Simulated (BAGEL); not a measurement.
# C2H2Cl2Si (SMILES C#C[SiH](Cl)Cl): levels of theory compared

Wanted: a comparison of 4 runs (B3LYP/6-31G*, B3LYP/def2-SVP, PBE0/def2-SVP, RI-MP2/def2-SVP) of C2H2Cl2Si. 

The results are computed with BAGEL 1.2.2.

2 further runs of the same task are left out: 2 that didn't finish.

### Step 1. The molecule

C2H2Cl2Si has 7 atoms, charge 0, and is taken as a singlet. As SMILES, `C#C[SiH](Cl)Cl`. The shape is that of a PBE0-D4/def2-TZVP optimisation.

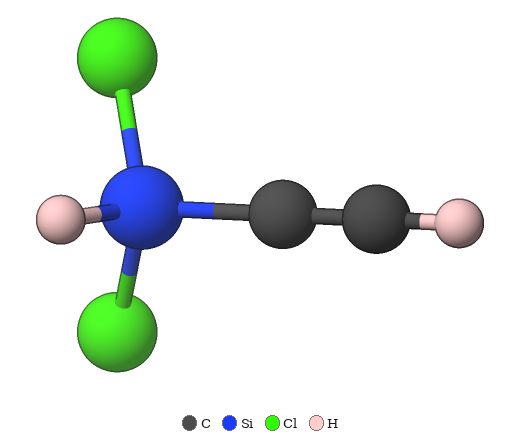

Viewed from a chosen angle; carbon dark grey, silicon blue, chlorine green, hydrogen pink.

### Step 2. The energy at B3LYP/6-31G(d) (density fitting with qzvpp-jkfit, spherical functions) (run 1)

dft.json reads:

```json
{ "bagel" : [

{
  "title" : "molecule",
  "basis" : "6-31gs.json",
  "df_basis" : "qzvpp-jkfit",
  "angstrom" : true,
  "geometry" : [
    { "atom" : "C", "xyz" : [       0.222100,      -0.669300,       1.881600 ] },
    { "atom" : "C", "xyz" : [       0.127700,      -0.285200,       0.743200 ] },
    { "atom" : "Si", "xyz" : [       0.012700,       0.282700,      -0.968900 ] },
    { "atom" : "Cl", "xyz" : [      -1.510600,      -0.698400,      -1.899200 ] },
    { "atom" : "Cl", "xyz" : [      -0.353700,       2.286200,      -0.986900 ] },
    { "atom" : "H", "xyz" : [       0.302500,      -1.008200,       2.889500 ] },
    { "atom" : "H", "xyz" : [       1.260700,       0.024000,      -1.705100 ] }
  ]
},

{ "title" : "ks", "xc_func" : "b3lyp" },

{ "title" : "print", "file" : "orbitals.molden", "orbitals" : true }

]}
```

The basis set 6-31G* is read from a file made from the Basis Set Exchange's data (not shown).

Run with:

```sh
$ BAGEL_NUM_THREADS=1 BAGEL dft.json > dft.out
```

Log:

```text
* using 1 threads per process

  ===============================================================
  ===============================================================

  *** Geometry ***

  { "atom" : "C", "xyz" : [      0.419708,     -1.264794,      3.555709 ] },
  { "atom" : "C", "xyz" : [      0.241318,     -0.538950,      1.404444 ] },
  { "atom" : "Si", "xyz" : [      0.024000,      0.534226,     -1.830956 ] },
  { "atom" : "Cl", "xyz" : [     -2.854620,     -1.319785,     -3.588968 ] },
  { "atom" : "Cl", "xyz" : [     -0.668396,      4.320292,     -1.864971 ] },
  { "atom" : "H", "xyz" : [      0.571642,     -1.905222,      5.460364 ] },
  { "atom" : "H", "xyz" : [      2.382378,      0.045353,     -3.222172 ] },

  Number of auxiliary basis functions:      570

  Since a DF basis is specified, we compute 2- and 3-index integrals:
    o Being stored without compression. Storage requirement is 0.034 GB

  Number of basis functions:       86
  Number of electrons      :       62

    * METHOD: MOLECULE                             0.35

  *** Kohn-Sham DFT ***

    * Removing 12793 points whose weight is below 1.00e-10
    * Grid points: 91549

  === Nuclear Repulsion ===
   308.2632015672

       - DIIS with orbital gradients will be used.

  === KS iteration (b3lyp / 6-31gs.json) ===
      0      -1243.09225800          0.12089374           0.46
      1      -1063.88513356          0.18821241           0.44
      2      -1166.34840223          0.11148857           0.45
      3      -1230.74600776          0.15756718           0.44
      4      -1284.68705464          0.06277778           0.44
      5      -1243.24346363          0.13053071           0.44
      6      -1243.36448643          0.13044255           0.44
      7      -1241.98236960          0.13496078           0.44
      8      -1261.82075472          0.10703461           0.45
      9      -1275.79225825          0.08096530           0.44
     10      -1285.97499221          0.04290803           0.44
     11      -1285.84593945          0.04248635           0.44
     12      -1287.02291759          0.01822116           0.44
     13      -1287.12931183          0.01899879           0.44
     14      -1287.30632075          0.00532956           0.44
     15      -1287.32479703          0.00192028           0.44
     16      -1287.32612749          0.00092072           0.44
     17      -1287.32698773          0.00011333           0.45
     18      -1287.32700147          0.00002359           0.45
     19      -1287.32700190          0.00000470           0.44
     20      -1287.32700192          0.00000375           0.45
     21      -1287.32700193          0.00000055           0.45
     22      -1287.32700193          0.00000038           0.45
     23      -1287.32700193          0.00000008           0.45
     24      -1287.32700193          0.00000003           0.44
     25      -1287.32700193          0.00000001           0.44
     26      -1287.32700193          0.00000001           0.44
    * SCF iteration converged.

    * Permanent dipole moment:
           (   -0.484957,     0.387432,    -0.652974) a.u.

    * METHOD: KS                                  12.41

    * METHOD: PRINT                                0.01

  ===============================================================
```

Run time: 13 s. Hardware: 1 thread of Arm Neoverse V2, shared host; peak memory 0.42 GiB.

### Step 3. The energy at B3LYP/def2-SVP (density fitting with qzvpp-jkfit) (run 2)

input.json reads:

```json
{ "bagel" : [

{
  "title" : "molecule",
  "basis" : "svp",
  "df_basis" : "qzvpp-jkfit",
  "angstrom" : true,
  "geometry" : [
    { "atom" : "C", "xyz" : [    0.222100,   -0.669300,    1.881600 ] },
    { "atom" : "C", "xyz" : [    0.127700,   -0.285200,    0.743200 ] },
    { "atom" : "Si", "xyz" : [    0.012700,    0.282700,   -0.968900 ] },
    { "atom" : "Cl", "xyz" : [   -1.510600,   -0.698400,   -1.899200 ] },
    { "atom" : "Cl", "xyz" : [   -0.353700,    2.286200,   -0.986900 ] },
    { "atom" : "H", "xyz" : [    0.302500,   -1.008200,    2.889500 ] },
    { "atom" : "H", "xyz" : [    1.260700,    0.024000,   -1.705100 ] }
  ]
},
{ "title" : "ks", "xc_func" : "b3lyp" },
{ "title" : "print", "file" : "orbitals.molden", "orbitals" : true }

]}
```

Run with:

```sh
$ BAGEL_NUM_THREADS=1 BAGEL input.json > input.out
```

Log:

```text
* using 1 threads per process

  ===============================================================
  ===============================================================

  *** Geometry ***

  { "atom" : "C", "xyz" : [      0.419708,     -1.264794,      3.555709 ] },
  { "atom" : "C", "xyz" : [      0.241318,     -0.538950,      1.404444 ] },
  { "atom" : "Si", "xyz" : [      0.024000,      0.534226,     -1.830956 ] },
  { "atom" : "Cl", "xyz" : [     -2.854620,     -1.319785,     -3.588968 ] },
  { "atom" : "Cl", "xyz" : [     -0.668396,      4.320292,     -1.864971 ] },
  { "atom" : "H", "xyz" : [      0.571642,     -1.905222,      5.460364 ] },
  { "atom" : "H", "xyz" : [      2.382378,      0.045353,     -3.222172 ] },

  Number of auxiliary basis functions:      570

  Since a DF basis is specified, we compute 2- and 3-index integrals:
    o Being stored without compression. Storage requirement is 0.039 GB

  Number of basis functions:       92
  Number of electrons      :       62

    * METHOD: MOLECULE                             0.32

  *** Kohn-Sham DFT ***

    * Removing 12793 points whose weight is below 1.00e-10
    * Grid points: 91549

  === Nuclear Repulsion ===
   308.2632015672

       - DIIS with orbital gradients will be used.

  === KS iteration (b3lyp / svp) ===
      0      -1244.41293331          0.09526930           0.49
      1      -1068.64681454          0.19029871           0.47
      2      -1166.99672162          0.10379292           0.47
      3      -1208.68440120          0.14473103           0.47
      4      -1278.33728516          0.09546182           0.47
      5      -1265.92909461          0.10738949           0.47
      6      -1272.07794291          0.08905882           0.46
      7      -1272.54554095          0.08709346           0.46
      8      -1248.76716097          0.10967676           0.46
      9      -1281.22427229          0.05674193           0.46
     10      -1286.42700296          0.02286683           0.47
     11      -1286.88181132          0.00997968           0.47
     12      -1286.89574370          0.00997807           0.46
     13      -1286.94631541          0.00271799           0.47
     14      -1286.95054806          0.00037131           0.47
     15      -1286.95065404          0.00011108           0.46
     16      -1286.95066527          0.00002707           0.47
     17      -1286.95066603          0.00000349           0.47
     18      -1286.95066604          0.00000187           0.47
     19      -1286.95066604          0.00000108           0.47
     20      -1286.95066604          0.00000054           0.47
     21      -1286.95066604          0.00000006           0.47
     22      -1286.95066604          0.00000001           0.47
     23      -1286.95066604          0.00000001           0.47
    * SCF iteration converged.

    * Permanent dipole moment:
           (   -0.361240,     0.298394,    -0.518579) a.u.

    * METHOD: KS                                  11.66

    * METHOD: PRINT                                0.01

  ===============================================================
```

Wall time 12 s (1 thread of Arm Neoverse V2, shared host); peak memory 0.44 GiB.

Run 3 isn't shown in full; the table further down has it.

### Step 4. A single-point energy at RI-MP2/def2-SVP (density fitting with qzvpp-jkfit) (run 4)

input.json reads:

```json
{ "bagel" : [

{
  "title" : "molecule",
  "basis" : "svp",
  "df_basis" : "qzvpp-jkfit",
  "angstrom" : true,
  "geometry" : [
    { "atom" : "C", "xyz" : [       0.222100,      -0.669300,       1.881600 ] },
    { "atom" : "C", "xyz" : [       0.127700,      -0.285200,       0.743200 ] },
    { "atom" : "Si", "xyz" : [       0.012700,       0.282700,      -0.968900 ] },
    { "atom" : "Cl", "xyz" : [      -1.510600,      -0.698400,      -1.899200 ] },
    { "atom" : "Cl", "xyz" : [      -0.353700,       2.286200,      -0.986900 ] },
    { "atom" : "H", "xyz" : [       0.302500,      -1.008200,       2.889500 ] },
    { "atom" : "H", "xyz" : [       1.260700,       0.024000,      -1.705100 ] }
  ]
},

{ "title" : "hf" },

{ "title" : "mp2", "ncore" : 17 }

]}
```

Run with:

```sh
$ BAGEL_NUM_THREADS=1 BAGEL input.json > input.out
```

Log:

```text
* using 1 threads per process

  ===============================================================
  ===============================================================

  *** Geometry ***

  { "atom" : "C", "xyz" : [      0.419708,     -1.264794,      3.555709 ] },
  { "atom" : "C", "xyz" : [      0.241318,     -0.538950,      1.404444 ] },
  { "atom" : "Si", "xyz" : [      0.024000,      0.534226,     -1.830956 ] },
  { "atom" : "Cl", "xyz" : [     -2.854620,     -1.319785,     -3.588968 ] },
  { "atom" : "Cl", "xyz" : [     -0.668396,      4.320292,     -1.864971 ] },
  { "atom" : "H", "xyz" : [      0.571642,     -1.905222,      5.460364 ] },
  { "atom" : "H", "xyz" : [      2.382378,      0.045353,     -3.222172 ] },

  Number of auxiliary basis functions:      570

  Since a DF basis is specified, we compute 2- and 3-index integrals:
    o Being stored without compression. Storage requirement is 0.039 GB

  Number of basis functions:       92
  Number of electrons      :       62

    * METHOD: MOLECULE                             0.31

  *** RHF ***

  === Nuclear Repulsion ===
   308.2632015672

      * DIIS with orbital gradients will be used.

  === RHF iteration (svp) ===
      0      -1284.32512564          0.01244814           0.15
      1      -1284.42231199          0.00589382           0.14
      2      -1284.44207818          0.00152274           0.14
      3      -1284.44337465          0.00074830           0.14
      4      -1284.44371224          0.00005600           0.14
      5      -1284.44371548          0.00001749           0.14
      6      -1284.44371584          0.00000615           0.14
      7      -1284.44371591          0.00000152           0.14
      8      -1284.44371591          0.00000076           0.14
      9      -1284.44371591          0.00000047           0.14
     10      -1284.44371591          0.00000025           0.14
     11      -1284.44371591          0.00000010           0.14
     12      -1284.44371591          0.00000002           0.14
     13      -1284.44371591          0.00000001           0.14
    * SCF iteration converged.

    * Permanent dipole moment:
           (   -0.467874,     0.371159,    -0.621548) a.u.

    * METHOD: HF                                   2.26

  *** RHF ***

  === Nuclear Repulsion ===
   308.2632015672

      * DIIS with orbital gradients will be used.

  === RHF iteration (svp) ===
      0      -1284.44371591          0.00000000           0.14
    * SCF iteration converged.

    * Permanent dipole moment:
           (   -0.467874,     0.371159,    -0.621548) a.u.

  === DF-MP2 calculation ===

    * freezing 17 orbitals
    * 3-index integral transformation done
    * assembly done

      MP2 correlation energy:   -0.6006766740      0.07

      MP2 total energy:       -1285.0443925873

    * METHOD: MP2                                  0.36

  ===============================================================
```

It took 3.3 s on 1 thread of Arm Neoverse V2, shared host; peak memory 0.16 GiB.

### Step 5. All runs side by side

```tsv
run	level	frozen core orbitals	energy (Eh)	dipole moment (D)	HOMO energy (eV)	LUMO energy (eV)	wall time
1	B3LYP/6-31G* (density fitting with qzvpp-jkfit, spherical functions)	–	-1287.327002	2.29	-8.34	-0.83	13 s
2	B3LYP/def2-SVP (density fitting with qzvpp-jkfit)	–	-1286.950666	1.78	-8.37	-0.77	12 s
3	PBE0/def2-SVP (density fitting with qzvpp-jkfit)	–	-1286.386258	1.89	-8.73	-0.68	13 s
4	RI-MP2/def2-SVP (density fitting with qzvpp-jkfit)	17	-1285.044393	–	–	–	3.3 s
```

### Step 6. Summary of results

| quantity | value |
| --- | --- |
| run 4: total energy | -1285.04439 Eh |
| run 4: correlation energy (17 core orbitals frozen) | -600.7 mEh |

**Reading.** Over runs 1, 2, 3 the dipole moment (its size) runs from 1.78 D (B3LYP/def2-SVP) to 2.29 D (B3LYP/6-31G*). Over runs 1, 2, 3 the HOMO–LUMO gap runs from 7.51 eV (B3LYP/6-31G*) to 8.05 eV (PBE0/def2-SVP). The two ends differ in method and basis. Totals of different functionals can't be ranked against each other. All runs together took 42 s, the longest 13 s.
